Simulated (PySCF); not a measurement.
# C₈H₁₂Cl₂OSe: NMR shifts at several levels of theory

Aim: compute the NMR shifts of C₈H₁₂Cl₂OSe (`C/C(Cl)=C(/C)[Se](=O)/C(C)=C(\C)Cl`) at several levels, and see how far they spread and what each costs.

Programs: PySCF 2.14.0, with density-fitted response routines of our own. Each step states its level of theory. These are calculated values for one molecule in the gas phase, unless marked as measured. Atoms are numbered from 0 throughout.

### 1 Starting geometry

24 atoms, charge 0, multiplicity 1; geometry from: GFN2-xTB.

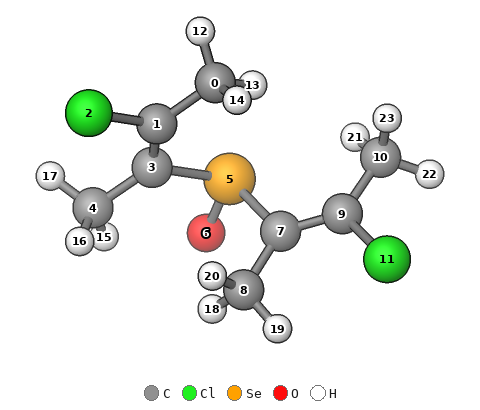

As it starts; carbon grey, chlorine green, selenium orange, oxygen red, hydrogen white, atoms numbered; sticks join atoms by distance.

### 2 Optimising the geometry at PBE0-D3(BJ)/def2-SVP

The job: settings as JSON, then the geometry in Å.

```
{"job": {"xc": "PBE0", "basis": "def2-SVP", "d3": "d3bj", "grid": 1, "kind": "geom"}, "charge": 0, "multiplicity": 1}
C     -1.543010     1.598550     0.987150
C     -2.045910     0.263920     0.564850
Cl    -3.455090    -0.272250     1.439580
C     -1.524590    -0.537860    -0.356050
C     -2.048670    -1.865000    -0.776490
Se     0.071140     0.086590    -1.332770
O      0.396710    -1.096900    -2.357370
C      1.308490    -0.247470     0.166430
C      1.233870    -1.638320     0.691220
C      2.129480     0.717650     0.557950
C      2.256080     2.087100    -0.014030
Cl     3.204810     0.431050     1.901550
H     -2.360600     2.317150     1.009620
H     -0.777630     1.951280     0.300670
H     -1.120660     1.542430     1.990370
H     -1.429470    -2.244880    -1.590630
H     -2.027020    -2.574980     0.049880
H     -3.077890    -1.782950    -1.124770
H      1.015140    -2.309880    -0.140150
H      2.174100    -1.936010     1.149350
H      0.439930    -1.732270     1.433020
H      1.731980     2.149060    -0.968240
H      3.306570     2.322840    -0.175510
H      1.849960     2.829660     0.672780
```

What it wrote:

```text
step   0  E = -3707.28462885  max force = 0.031358
step   1  E = -3707.28823395  max force = 0.005167
step   2  E = -3707.28807584  max force = 0.011223
step   3  E = -3707.28920880  max force = 0.002429
step   4  E = -3707.28914100  max force = 0.002657
step   5  E = -3707.28938248  max force = 0.000668
step   6  E = -3707.28943276  max force = 0.000435
step   7  E = -3707.28947677  max force = 0.000577
step   8  E = -3707.28947916  max force = 0.000584
step   9  E = -3707.28949645  max force = 0.000204
step  10  E = -3707.28950078  max force = 0.000221
optimisation converged
```

Wall time 5.7 min (8 threads of Arm Neoverse V1, shared host).

Step by step: (the energy doesn't fall at every step)

```tsv
step	energy from step 0 (eV)	largest force component (eV/Å)
0	0.0000	1.6125
1	-0.0981	0.2657
2	-0.0938	0.5771
3	-0.1246	0.1249
4	-0.1228	0.1366
5	-0.1294	0.0343
6	-0.1307	0.0224
7	-0.1319	0.0297
8	-0.1320	0.0300
9	-0.1325	0.0105
10	-0.1326	0.0114
```

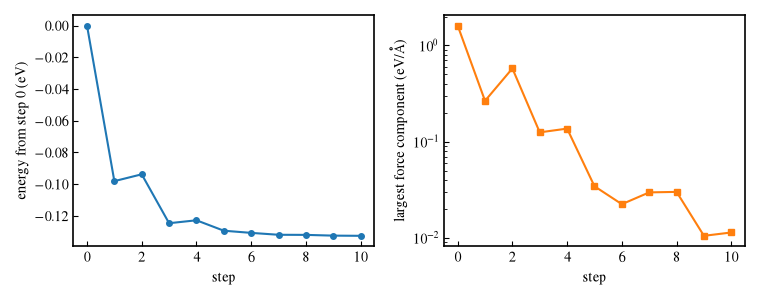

Energy and largest force along the relaxation.

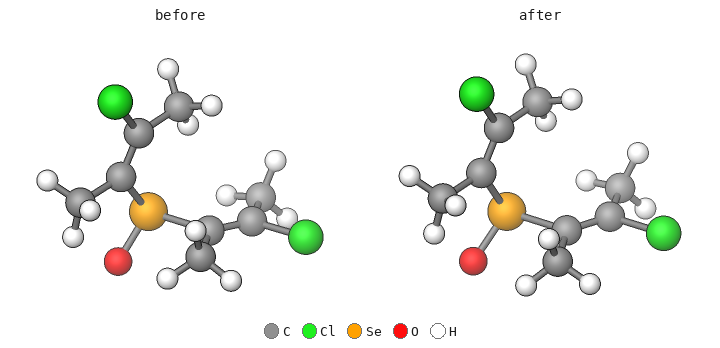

The geometry before (left) and after (right).

Close pairs (by a distance rule), those that changed most:

```tsv
bond	before (Å)	after (Å)	change (Å)
Se5–O6	1.599	1.643	+0.044
Se5–C7	1.972	1.955	-0.018
C7–C9	1.326	1.341	+0.014
C4–H16	1.090	1.102	+0.012
C0–H14	1.090	1.102	+0.012
C8–H20	1.091	1.103	+0.012
C10–H22	1.089	1.101	+0.012
C0–H13	1.087	1.099	+0.012
```

The end geometry stands in the next job.

```tsv
at the end point	value
point group (found at 0.08 Å tolerance)	C1
rotational constants (GHz, main isotopes)	0.691, 0.376, 0.308
dipole moment (D)	3.45
```

### 3 NMR shieldings: PBE0/pcSseg-1

The job: settings as JSON, then the geometry in Å.

```
{"job": {"kind": "nmr", "xc": "PBE0", "basis": "pcSseg-1", "pop": false}, "charge": 0, "multiplicity": 1}
C     -1.522279     1.743915     0.845461
C     -2.025891     0.382616     0.509657
Cl    -3.449608    -0.073903     1.412650
C     -1.507763    -0.502234    -0.350040
C     -2.019977    -1.860889    -0.667036
Se     0.106296     0.004808    -1.362477
O      0.325530    -1.301977    -2.334239
C      1.324026    -0.341984     0.126497
C      1.357027    -1.771396     0.533792
C      2.056447     0.670501     0.611717
C      2.103174     2.093098     0.165301
Cl     3.140643     0.362442     1.950753
H     -2.347814     2.470551     0.829679
H     -0.754503     2.076628     0.133312
H     -1.085374     1.756971     1.856998
H     -1.423283    -2.292806    -1.486812
H     -1.953216    -2.520708     0.212908
H     -3.077648    -1.817389    -0.969943
H      1.238528    -2.396863    -0.365778
H      2.305311    -2.016544     1.030112
H      0.531603    -2.005282     1.226340
H      1.492437     2.259589    -0.732303
H      3.141737     2.376197    -0.063781
H      1.752316     2.763169     0.965644
```

Method: GIAO PBE0/pcSseg-1 NMR shielding, non-relativistic, gas phase.

What it wrote:

```text
coarse grid: 96248 points
cycle   1  E = -3707.5369733071  dE =  7.105e-01  |g| = 1.281e+00  |ddm| = 5.047e+00
cycle   2  E = -3704.9953139829  dE =  2.542e+00  |g| = 3.380e+00  |ddm| = 5.864e+00
cycle   3  E = -3707.6887490049  dE = -2.693e+00  |g| = 6.473e-01  |ddm| = 5.655e+00
cycle   4  E = -3707.7715712148  dE = -8.282e-02  |g| = 2.475e-01  |ddm| = 9.916e-01
cycle   5  E = -3707.7799608902  dE = -8.390e-03  |g| = 1.306e-01  |ddm| = 3.697e-01
cycle   6  E = -3707.7842111280  dE = -4.250e-03  |g| = 3.142e-02  |ddm| = 1.613e-01
cycle   7  E = -3707.7844204284  dE = -2.093e-04  |g| = 1.018e-02  |ddm| = 3.726e-02
cycle   8  E = -3707.7844434407  dE = -2.301e-05  |g| = 3.226e-03  |ddm| = 1.408e-02
cycle   9  E = -3707.7844456505  dE = -2.210e-06  |g| = 8.783e-04  |ddm| = 4.905e-03
final grid: 201904 points
cycle  10  E = -3707.7844449503  dE =  1.830e-07  |g| = 1.439e-03  |ddm| = 5.136e-03
cycle  11  E = -3707.7844436201  dE =  1.330e-06  |g| = 2.742e-03  |ddm| = 5.213e-03
cycle  12  E = -3707.7844454600  dE = -1.840e-06  |g| = 3.927e-04  |ddm| = 3.380e-03
cycle  13  E = -3707.7844454882  dE = -2.818e-08  |g| = 6.762e-05  |ddm| = 4.213e-04
cycle  14  E = -3707.7844454891  dE = -9.732e-10  |g| = 1.846e-05  |ddm| = 9.195e-05
converged SCF energy = -3707.7844454891

GIAO shielding tensors (ppm)
atom      isotropic    diamagn.    paramagn.     s11        s22        s33       span
  0 C      158.305     249.466     -91.160    143.241    151.290    180.384     37.143
  1 C       39.686     255.140    -215.453    -58.905     75.818    102.146    161.050
  2 Cl     642.273    1146.428    -504.155    433.318    588.181    905.322    472.004
  3 C       34.251     263.555    -229.304    -47.971     49.661    101.063    149.034
  4 C      173.565     244.208     -70.644    154.979    180.731    184.984     30.005
  5 Se     940.978    2997.357   -2056.379    657.034    842.221   1323.679    666.645
  6 O      198.114     400.405    -202.290     60.860    163.338    370.144    309.284
  7 C       31.784     263.493    -231.708    -50.716     34.459    111.610    162.326
  8 C      172.388     245.666     -73.278    155.984    176.362    184.818     28.835
  9 C       39.734     255.414    -215.680    -50.791     70.042     99.952    150.743
 10 C      158.343     248.278     -89.935    143.832    148.919    182.279     38.447
 11 Cl     662.952    1147.070    -484.118    452.583    611.411    924.861    472.278
 12 H       29.236      28.052       1.184     24.084     28.159     35.466     11.382
 13 H       29.332      32.861      -3.528     23.662     30.271     34.064     10.403
 14 H       29.343      30.347      -1.004     25.684     28.323     34.023      8.339
 15 H       27.962      30.302      -2.340     21.875     29.524     32.488     10.613
 16 H       29.872      28.766       1.106     26.415     27.105     36.096      9.680
 17 H       29.641      27.601       2.040     24.002     27.657     37.265     13.263
 18 H       28.484      29.902      -1.418     22.372     30.488     32.592     10.221
 19 H       29.129      29.227      -0.098     22.808     29.588     34.990     12.182
 20 H       30.067      30.480      -0.413     24.995     29.580     35.626     10.631
 21 H       28.399      31.190      -2.792     22.767     30.427     32.002      9.234
 22 H       29.028      27.115       1.914     24.547     27.089     35.448     10.901
 23 H       29.239      28.820       0.420     26.167     27.237     34.314      8.146
```

Wall time 85 s (8 threads of Arm Neoverse V1, shared host).

The references, computed at this level on geometries of the same kind, shield at (ppm): 1H TMS 31.27, 13C TMS 184.4, 17O H2O 334.6, 77Se Me2Se 1770, 35Cl HCl 943. Their shielding less the atom's gives the shift. The references are single molecules in the gas phase, so shifts against H2O, NH3, PH3, H3PO4 or CFCl3 are not on the usual liquid scales and can be off by tens of ppm. Atoms listed in one row are averaged.

```tsv
atoms	environment	σ (ppm)	δ (ppm)
C3, C7	fully substituted alkene carbon	33.0	151.4
C1, C9	fully substituted alkene carbon	39.7	144.7
C0, C10	allylic methyl carbon	158.3	26.1
C4, C8	allylic methyl carbon	173.0	11.4
H12, H13, H14, H21, H22, H23	hydrogen on an allylic methyl carbon	29.10	2.17
H15, H16, H17, H18, H19, H20	hydrogen on an allylic methyl carbon	29.19	2.07
Cl2, Cl11	chlorine bonded to C	653	291
Se5	selenium bonded to 2 C, O	941	829
O6	oxygen bonded to Se	198.1	136.4
```

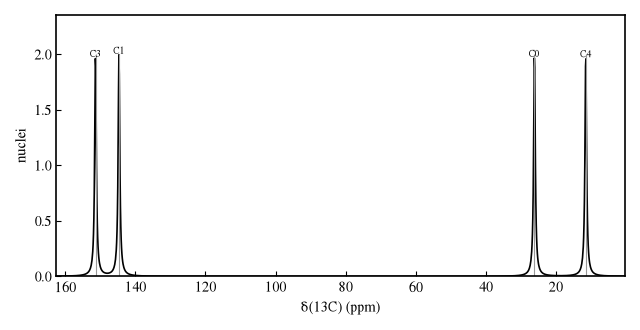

13C lines at the computed shifts, without couplings. Lines are broadened to a width of 0.56 ppm (Lorentzian).

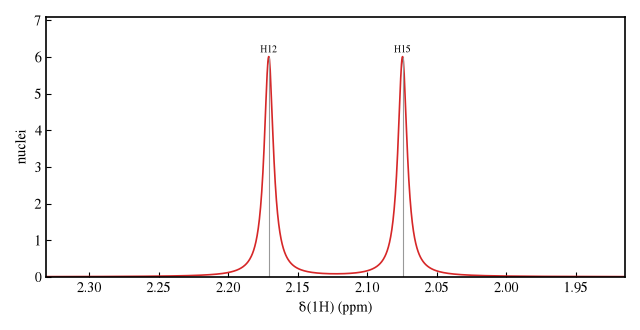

1H lines at the computed shifts, without couplings. Lines are broadened to a width of 0.01 ppm (Lorentzian).

### 4 Nuclear shieldings: PBE/pcSseg-1

Same as in step 3 but for these lines:

```diff
@@ -1,2 +1,2 @@
-{"job": {"kind": "nmr", "xc": "PBE0", "basis": "pcSseg-1", "pop": false}, "charge": 0, "multiplicity": 1}
+{"job": {"kind": "nmr", "xc": "PBE", "basis": "pcSseg-1", "pop": false}, "charge": 0, "multiplicity": 1}
 C     -1.522279     1.743915     0.845461
```

Level: GIAO PBE/pcSseg-1 NMR shielding, non-relativistic, gas phase.

What it wrote:

```text
coarse grid: 96248 points
cycle   1  E = -3707.2745859796  dE =  4.666e-01  |g| = 1.536e+00  |ddm| = 5.151e+00
cycle   2  E = -3701.8855566409  dE =  5.389e+00  |g| = 3.938e+00  |ddm| = 7.375e+00
cycle   3  E = -3707.0418881927  dE = -5.156e+00  |g| = 1.547e+00  |ddm| = 7.430e+00
cycle   4  E = -3707.5818448847  dE = -5.400e-01  |g| = 4.091e-01  |ddm| = 1.486e+00
cycle   5  E = -3707.5958399538  dE = -1.400e-02  |g| = 3.492e-01  |ddm| = 8.134e-01
cycle   6  E = -3707.6228657052  dE = -2.703e-02  |g| = 1.486e-01  |ddm| = 5.325e-01
cycle   7  E = -3707.6269199404  dE = -4.054e-03  |g| = 8.784e-02  |ddm| = 2.050e-01
cycle   8  E = -3707.6284331841  dE = -1.513e-03  |g| = 3.114e-02  |ddm| = 8.203e-02
cycle   9  E = -3707.6285922371  dE = -1.591e-04  |g| = 1.931e-02  |ddm| = 4.291e-02
cycle  10  E = -3707.6286540503  dE = -6.181e-05  |g| = 1.009e-02  |ddm| = 1.969e-02
cycle  11  E = -3707.6286781117  dE = -2.406e-05  |g| = 2.674e-03  |ddm| = 1.364e-02
cycle  12  E = -3707.6286798311  dE = -1.719e-06  |g| = 8.614e-04  |ddm| = 3.709e-03
final grid: 201904 points
cycle  13  E = -3707.6286621967  dE =  2.404e-07  |g| = 1.698e-03  |ddm| = 6.701e-03
cycle  14  E = -3707.6286590877  dE =  3.109e-06  |g| = 3.911e-03  |ddm| = 5.719e-03
cycle  15  E = -3707.6286627676  dE = -3.680e-06  |g| = 7.775e-04  |ddm| = 4.317e-03
cycle  16  E = -3707.6286628991  dE = -1.316e-07  |g| = 1.913e-04  |ddm| = 9.993e-04
cycle  17  E = -3707.6286629069  dE = -7.733e-09  |g| = 3.030e-05  |ddm| = 2.228e-04
cycle  18  E = -3707.6286629071  dE = -2.119e-10  |g| = 1.317e-05  |ddm| = 5.631e-05
converged SCF energy = -3707.6286629071

GIAO shielding tensors (ppm)
atom      isotropic    diamagn.    paramagn.     s11        s22        s33       span
  0 C      153.143     250.390     -97.247    137.841    145.591    175.996     38.154
  1 C       37.069     255.611    -218.542    -52.632     70.423     93.417    146.049
  2 Cl     595.585    1146.635    -551.050    385.332    538.773    862.651    477.319
  3 C       30.268     263.753    -233.485    -43.773     41.782     92.794    136.567
  4 C      168.516     245.416     -76.900    149.001    175.997    180.549     31.548
  5 Se     852.562    2998.356   -2145.795    558.207    728.374   1271.105    712.897
  6 O      162.358     400.664    -238.306     11.110    142.825    333.139    322.029
  7 C       27.246     263.805    -236.559    -47.357     26.012    103.083    150.441
  8 C      167.414     246.718     -79.304    149.942    171.411    180.889     30.947
  9 C       37.274     255.963    -218.689    -44.304     64.644     91.483    135.787
 10 C      153.286     249.025     -95.739    138.335    143.549    177.973     39.638
 11 Cl     620.115    1147.284    -527.169    405.455    567.504    887.385    481.930
 12 H       29.160      27.915       1.245     24.250     28.257     34.972     10.723
 13 H       29.107      33.631      -4.523     23.617     30.058     33.648     10.031
 14 H       29.239      30.781      -1.542     25.739     28.355     33.623      7.884
 15 H       28.009      30.918      -2.909     22.421     29.405     32.200      9.780
 16 H       29.836      29.241       0.595     26.498     27.208     35.802      9.304
 17 H       29.612      27.577       2.035     24.208     27.700     36.930     12.722
 18 H       28.439      30.347      -1.908     22.590     30.494     32.232      9.642
 19 H       29.115      29.287      -0.172     23.119     29.665     34.562     11.444
 20 H       29.992      31.112      -1.121     25.105     29.618     35.252     10.148
 21 H       28.229      31.915      -3.686     22.825     30.278     31.583      8.758
 22 H       28.970      26.934       2.036     24.732     27.180     34.998     10.266
 23 H       29.140      29.078       0.062     26.210     27.323     33.888      7.678
```

Run time: 54 s. Hardware: 8 threads of Arm Neoverse V1, shared host.

In short: δ C3 151.3, C1 142.9, C0 26.8, C4 12.1, H12 2.22, H15 2.03 ppm (means over like atoms).

(Continued in part 2 of 2.)
